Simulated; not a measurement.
# I(V) of V(100) / 4.5 Å / 1 layer W(100) / 4.5 Å / V(100), part 2 of 2

Does scattering inside the middle film matter for V(100) / 4.5 Å / 1 layer W(100) / 4.5 Å / V(100)?

unnamed code; plane-wave DFT, PBE, PAW files; density and current solved under bias between two reservoirs (Landauer), atoms on ideal sites; PAW set soft_1.

So far. Step 2 (With a voltage probe of 100 meV): The biased cycles converged, and the potential of a lead differs from one period to the next by at most 40 meV, within some hundredths of an eV as wanted.

## 3. Coherent transport alone

The probe is taken away, which leaves coherent transport: elastic scattering and the film's resonances stay, the loss of phase and energy in the film goes, and states bound in the film are filled by rule, by the side they lie on.

input.yaml reads:

```yaml
crystal:
  lattice:
    - [3.026, 0.0, 0.0]
    - [0.0, 3.026, 0.0]
    - [0.0, 0.0, 68.39]
  atoms:
    - { symbol: V, position: [0.0, 0.0, 0.1023541453] }
    - { symbol: V, position: [0.5, 0.5, 0.1244772628] }
    - { symbol: V, position: [0.0, 0.0, 0.1466003802] }
    - { symbol: V, position: [0.5, 0.5, 0.1687234976] }
    - { symbol: V, position: [0.0, 0.0, 0.190846615] }
    - { symbol: V, position: [0.5, 0.5, 0.2129697324] }
    - { symbol: V, position: [0.0, 0.0, 0.2350928498] }
    - { symbol: V, position: [0.5, 0.5, 0.2572159672] }
    - { symbol: V, position: [0.0, 0.0, 0.2793390847] }
    - { symbol: V, position: [0.5, 0.5, 0.3014622021] }
    - { symbol: V, position: [0.0, 0.0, 0.3235853195] }
    - { symbol: V, position: [0.5, 0.5, 0.3457084369] }
    - { symbol: V, position: [0.0, 0.0, 0.3678315543] }
    - { symbol: V, position: [0.5, 0.5, 0.3899546717] }
    - { symbol: V, position: [0.0, 0.0, 0.4120777892] }
    - { symbol: V, position: [0.5, 0.5, 0.4342009066] }
    - { symbol: W, position: [0.0, 0.0, 0.5] }
    - { symbol: V, position: [0.5, 0.5, 0.5657990934] }
    - { symbol: V, position: [0.0, 0.0, 0.5879222108] }
    - { symbol: V, position: [0.5, 0.5, 0.6100453283] }
    - { symbol: V, position: [0.0, 0.0, 0.6321684457] }
    - { symbol: V, position: [0.5, 0.5, 0.6542915631] }
    - { symbol: V, position: [0.0, 0.0, 0.6764146805] }
    - { symbol: V, position: [0.5, 0.5, 0.6985377979] }
    - { symbol: V, position: [0.0, 0.0, 0.7206609153] }
    - { symbol: V, position: [0.5, 0.5, 0.7427840328] }
    - { symbol: V, position: [0.0, 0.0, 0.7649071502] }
    - { symbol: V, position: [0.5, 0.5, 0.7870302676] }
    - { symbol: V, position: [0.0, 0.0, 0.809153385] }
    - { symbol: V, position: [0.5, 0.5, 0.8312765024] }
    - { symbol: V, position: [0.0, 0.0, 0.8533996198] }
    - { symbol: V, position: [0.5, 0.5, 0.8755227372] }
    - { symbol: V, position: [0.0, 0.0, 0.8976458547] }
kpoints:
  mp_grid: { grid: [6, 6, 1] }
hamiltonian:
  xc: pbe
  pseudopotentials: { kind: paw, paw: { folder: soft_1 } }
scf:
  occupations: { method: fermi_dirac, width: 0.1 }
  max_iter: 80
output:
  current_voltage:
    leads: [[7, 9], [24, 26]]
    bias: [0.5]
    kmesh: [12, 12]
    de: 0.036
    electrode_ends: [15, 17]
  write_potential: true
  write_density: true
  volumetric_format: npy
```

On the command line:

```console
> dft run input.yaml --threads 4 --pin off --max-ram 15360MiB --backend cpu --events-out ev --progress --plain --runs-dir out
```

Numbers of over 12 decimals in the logs are rounded to 6 here.

What it wrote:

```text
[...]
Crystal: 33 atoms, lattice volume = 626.225 Å³
Basis set: ecut = 420 eV, 12085 PW (Γ)
Bands: 258, of which v1, the nominal top of the filled ones, is band 215 counted from 1 (214 counted from 0)
Symmetry: 16 space group operations
[...]
k-points: 10 of 36
[...]
SCF iter   1: F=—  HF=-103615.211382 eV  |F-HF|=—  |Δ(HF+E_count)|=         —  Δρ=1.15e-1  dr2=4.36e3  ethr=3.10e-3  ⟨swp⟩=8.3  Hψ=10520  notcnv=0
[...]
SCF iter  15: F=-103573.094041 eV  HF=-103573.094041 eV  |F-HF|=8.28e-8  |Δ(HF+E_count)|=   9.65e-9  Δρ=1.30e-6  dr2=9.47e-8  ethr=2.33e-11  ⟨swp⟩=37.5  Hψ=15623  notcnv=0
SCF 1 converged in 15 iterations: F = -103573.094041 eV  dr2 = 9.47e-8
[...]
bias +0 V, iteration  1: dr2 2.47e-1 eV, mean Fermi level 11.0072 eV
bias +0 V, iteration  2: dr2 2.06e-3 eV, mean Fermi level 11.0084 eV
bias +0 V, iteration  3: dr2 5.26e-4 eV, mean Fermi level 11.0072 eV
bias +0 V, iteration  4: dr2 5.77e-5 eV, mean Fermi level 11.0078 eV
bias +0 V, iteration  5: dr2 9.67e-5 eV, mean Fermi level 11.0077 eV
bias +0 V, iteration  6: dr2 3.21e-5 eV, mean Fermi level 11.0078 eV
bias +0 V, iteration  7: dr2 2.70e-6 eV, mean Fermi level 11.0078 eV
bias +0 V, iteration  8: dr2 1.84e-8 eV, mean Fermi level 11.0078 eV
bias +0.5 V, iteration  1: dr2 3.72e3 eV, mean Fermi level 11.0314 eV
bias +0.5 V, iteration  2: dr2 8.84e2 eV, mean Fermi level 11.0176 eV
bias +0.5 V, iteration  3: dr2 5.23e1 eV, mean Fermi level 11.0007 eV
bias +0.5 V, iteration  4: dr2 2.11e-1 eV, mean Fermi level 11.0070 eV
bias +0.5 V, iteration  5: dr2 2.99e-2 eV, mean Fermi level 11.0074 eV
bias +0.5 V, iteration  6: dr2 2.73e-3 eV, mean Fermi level 11.0075 eV
bias +0.5 V, iteration  7: dr2 5.16e-4 eV, mean Fermi level 11.0075 eV
bias +0.5 V, iteration  8: dr2 9.80e-5 eV, mean Fermi level 11.0074 eV
bias +0.5 V, iteration  9: dr2 2.01e-5 eV, mean Fermi level 11.0074 eV
bias +0.5 V, iteration 10: dr2 5.31e-7 eV, mean Fermi level 11.0074 eV
bias +0.5 V, iteration 11: dr2 4.81e-7 eV, mean Fermi level 11.0073 eV
bias +0.5 V, iteration 12: dr2 2.15e-7 eV, mean Fermi level 11.0073 eV
bias +0.5 V, iteration 13: dr2 1.02e-8 eV, mean Fermi level 11.0073 eV
transmission: 98 of 980 steps passed
transmission: 199 of 980 steps passed
[...]
transmission: 980 of 980 steps passed
[...]
SCF converged after 15 iterations
Free energy (F): -103573.094041 eV
[...]
Internal energy: -103571.176599 eV  (E = F + TS)
E sigma→0 (E₀):  -103572.135320 eV
Entropy (-TS):   -1.917442 eV (-58.104 meV/atom)
Fermi energy:    11.003991 eV
[...]
--- Band table (eV; the first three rows and the last of 10) ---
  k-point 0: bands = [... 211 lower, 11.4072, 11.4200, 11.4200, 11.4200, 11.4200, 11.4471, 11.4471, 11.5203, ... 39 higher]
  k-point 1: bands = [... 211 lower, 11.1732, 11.2240, 11.2561, 11.2857, 11.2971, 11.3190, 11.3191, 11.3494, ... 39 higher]
  k-point 2: bands = [... 211 lower, 11.0895, 11.0902, 11.1975, 11.2021, 11.2249, 11.2249, 11.2276, 11.2276, ... 39 higher]
  k-point 9: bands = [... 211 lower, 10.8996, 10.8996, 10.9009, 10.9009, 11.3268, 11.3268, 11.3278, 11.3278, ... 39 higher]
--- Current–voltage curve ---
[...]
electrodes : end at 29.70 and 38.69 Å
  density    : 514 bands, filled at a thermal energy of 1.000e-1 eV; current at 300 K
[...]
At 0 V the conductance is 1.3467e-5 S, 1.4707e14 S/m².
  At 0.5 V, more electrons lie in bound states, which couple to no lead and are filled by their side, than have moved since 0 V: before a thin film that holds them the field can be low. See output.current_voltage.electrode_ends.
```

The job ended after 19 min (4 threads of Arm Neoverse V1, shared host; peak memory 8.6 GiB; 72 min of CPU time).

This step gave:

```
conductance at 0 V                        : 1.47e14 S/m²
conductance at 0 V per cell               : 0.1738 G₀
current at 0.5 V                          : 4.36e-6 A
voltage drop at 0.5 V                     : 0.4810 V
I/V at the lowest positive bias, per cell : 0.1125 G₀
```

Cell area 9.157 Å². The current through one cell, I by bias:

```
bias (V)  current through one cell, I (μA)
   0.000                                 0
   0.500                              4.36
```

Curves for up to five of the biases; the window between the two Fermi levels is ±V/2. Transmission per spin, zone mean against energy, zero at the mean Fermi level; read off at these points:

```
energy (eV)    0 V   0.5 V
     -0.540      -   0.119
     -0.432      -   0.162
     -0.288  0.136  0.0726
     -0.180  0.193  0.0882
     -0.144  0.255   0.101
     -0.072  0.188   0.102
      0.000  0.168   0.150
      0.072  0.184   0.192
      0.144  0.184  0.0928
      0.180  0.173   0.112
      0.252  0.247  0.0931
      0.288  0.226  0.0755
      0.432      -  0.0619
      0.540      -  0.0426
```

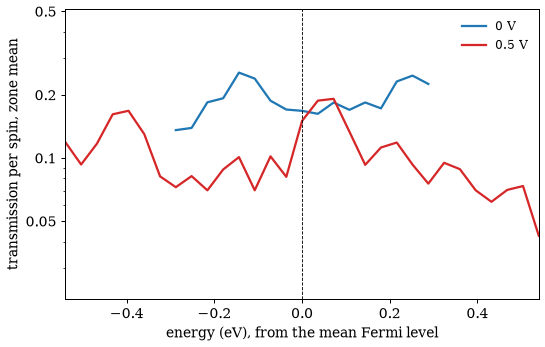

Transmission per spin, zone mean against energy.

Open channels of the leads at 0 V, zone mean against energy, zero at the Fermi level:

```
energy (eV)  channels left  channels right
     -0.288           2.66            2.66
     -0.252           2.88            2.88
     -0.216           2.97            2.97
     -0.180           2.97            2.97
     -0.144           2.97            2.97
     -0.108           2.69            2.69
     -0.072           2.52            2.52
     -0.036           2.47            2.47
      0.000           2.41            2.41
      0.036           2.35            2.35
      0.072           2.35            2.35
      0.108           2.27            2.27
      0.144           2.27            2.27
      0.180           2.19            2.19
      0.216           1.94            1.94
      0.252           1.88            1.88
      0.288           1.69            1.69
```

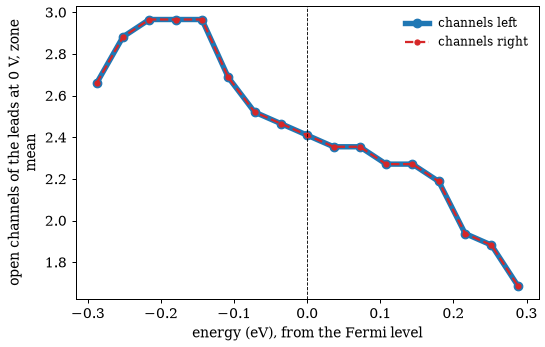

Open channels of the leads at 0 V, zone mean against energy.

Table of Hartree potential energy less that at 0 V, planar mean, 0.5 V by z:

```
z (Å)  Hartree potential energy less that at 0 V, planar mean, 0.5 V (eV)
    5                                                               0.245
   10                                                               0.250
   15                                                               0.246
   20                                                               0.242
   25                                                               0.244
   30                                                               0.205
   35                                                             -0.0483
   40                                                              -0.226
   45                                                              -0.242
   50                                                              -0.247
   55                                                              -0.250
   60                                                              -0.250
   65                                                              -0.177
```

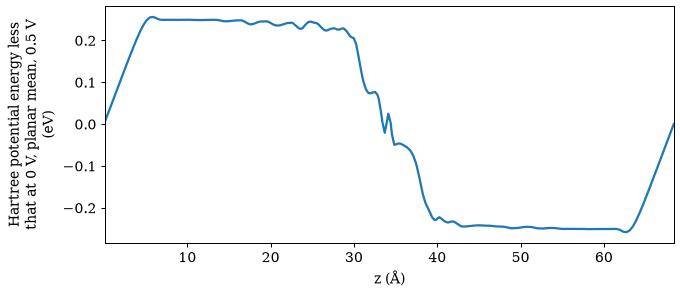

Hartree potential energy less that at 0 V, planar mean, 0.5 V, plotted against z.

The conductance at 0 V is 1.5e14 S/m², 3.6 % under the 1.5e14 S/m² of the last finished run.

## 4. Results

```json
{"conductance at 0 V, with the probe": "1.5e14 S/m²", "current density at 0.5 V, with the probe": "6.42e13 A/m²", "voltage drop at 0.5 V, with the probe": "0.471 V"}
```

In words: With the voltage probe the junction passes 6.4e13 A/m² at 0.5 V and has a conductance of 1.5e14 S/m² at 0 V. With 0.18 G0 per surface cell the junction lies between tunnelling and contact. 94.2 % of the bias falls between the cuts in the two leads at 0.5 V, the rest at the reservoirs. On every other k-point the current with the probe differs by up to 30 % (at 0.5 V), so the mesh isn't converged. On every other k-point the current without the probe differs by up to 25 % (at 0.5 V), so the mesh isn't converged. With the voltage probe the current at 0.5 V is 1.35 times that of coherent transport alone; a probe lets electrons enter the film and leave at another wavevector and energy, and it also changes the film's filling under bias. Spin-orbit coupling is left out, which matters for W. W(100) is compressed by 4.4 % in plane to fit V(100).

[Logs are printed without paths, hosts, clocks, repeated set-up lines and the standing remarks that a program may print on its own settings, such as how far it seeks lower states.]

[Hosts, paths, dates, database ids (printed as entryN), source tags and the programs' standing remarks are cut or masked in the printed files.]
